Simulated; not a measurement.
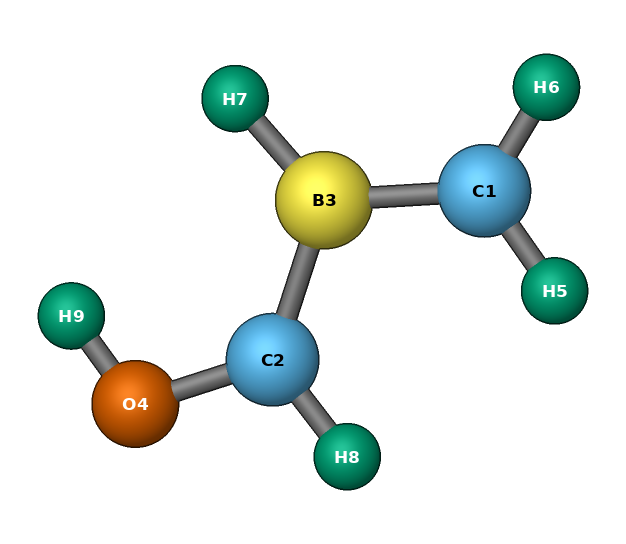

The questions are on Mulliken charges. The computed structure is the end point of a PBE0-D4/def2-TZVP optimisation. No frequency run is at hand to confirm it as a minimum. Properties computed with RKS PBE0-D4/def2-TZVP.

Give the Mulliken charges atom by atom.

```csv
atom,value (e)
C1,−0.31
C2,0.10
B3,−0.20
O4,−0.30
H5,0.12
H6,0.13
H7,−0.03
H8,0.14
H9,0.35
```

Mulliken values depend strongly on the basis set and can even reverse the polarity of a bond.

Time and hardware: the PBE0-D4/def2-TZVP run behind this (9 atoms in its input) took 23 s of wall time on 2 threads of Arm Neoverse V1. The host was shared, so the time is rough. The program was a development build.
